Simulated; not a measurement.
# LiGe5Pb: one candidate structure

Aim: relax LiGe5Pb from this start, ZnPd5Se type (P4/mmm, No. 123), and see where it ends.

Method: DFT PBE, scalar-relativistic, plane waves, PAW.

**1. Starting point**

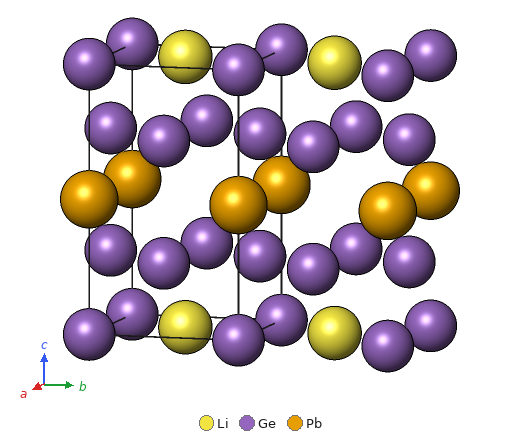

Start, viewed slightly off an axis; lithium yellow, germanium purple, lead amber. 1×2×1 cells are drawn. Atoms on the faces are drawn again on the opposite ones.

Coordinates:

```
Li Ge Pb
1.0
     4.18714    0.00000    0.00000
     0.00000    4.18714    0.00000
     0.00000    0.00000    7.35410
Li Ge Pb
1 5 1
Direct
  0.50000 0.50000 0.00000
  0.50000 0.00000 0.72620
  0.00000 0.50000 0.72620
  0.50000 0.00000 0.27380
  0.00000 0.50000 0.27380
  0.00000 0.00000 0.00000
  0.00000 0.00000 0.50000
```

**2. Probe: one point at the start**

The input, input.yaml:

```yaml
crystal:
  lattice:
    - [4.1871446379, 0.0, 0.0]
    - [0.0, 4.1871446379, 0.0]
    - [0.0, 0.0, 7.3540982931]
  atoms:
    - { symbol: Li, position: [0.5, 0.5, 0.0] }
    - { symbol: Ge, position: [0.5, 0.0, 0.7262] }
    - { symbol: Ge, position: [0.0, 0.5, 0.7262] }
    - { symbol: Ge, position: [0.5, 0.0, 0.2738] }
    - { symbol: Ge, position: [0.0, 0.5, 0.2738] }
    - { symbol: Ge, position: [0.0, 0.0, 0.0] }
    - { symbol: Pb, position: [0.0, 0.0, 0.5] }
basis:
  ecutwfc: 420
kpoints:
  mp_grid: { grid: [4, 4, 4] }
hamiltonian:
  xc: pbe
scf:
  occupations: { method: gaussian, width: 0.1 }
  lower_state_search: "off"
output:
  forces: true
  stress: true
  eigenvalues: true
```

Run with:

```
$ dft run input.yaml --threads 1 --pin off --max-ram 2560MiB --backend cpu --events-out ev --progress --plain --runs-dir out
```

The program printed (excerpt; [...] marks lines left out):

```text
[...]
SCF converged after 8 iterations
Free energy (F): -33582.664844 eV
[...]
E sigma→0 (E₀):  -33582.655030 eV
Entropy (-TS):   -0.019629 eV (-2.804 meV/atom)
Fermi energy:    11.408326 eV
[...]
--- Forces (eV/Å), atoms counted from 1 ---
  atom   1  Li     0.00000000     0.00000000     0.00000000
  atom   2  Ge    -0.00000000     0.00000000     2.36296375
  atom   3  Ge     0.00000000     0.00000000     2.36296375
  atom   4  Ge    -0.00000000     0.00000000    -2.36296375
  atom   5  Ge     0.00000000     0.00000000    -2.36296375
  atom   6  Ge    -0.00000000     0.00000000     0.00000000
  atom   7  Pb     0.00000000     0.00000000     0.00000000
[...]
--- Stress (GPa, compression-positive) ---
       11.441013       0.000000       0.000000
        0.000000      11.441013       0.000000
        0.000000       0.000000      23.636251
  P = ⅓ Tr σ = 15.5061 GPa (155.061 kbar)
--- Band table (eV; the first three rows and the last of 18) ---
[...]
```

Run time: 2.1 s. Hardware: 1 thread of AMD EPYC 9R45 (Zen 5), shared host; peak memory 0.5 GiB.

The probe gives pressure 15.5 GPa, largest force 2.36 eV/Å, gap on this mesh none (metal). With stress or forces this large, a rough relaxation on a coarse mesh goes ahead of the careful one.

(Part 1 of 3 ends here.)
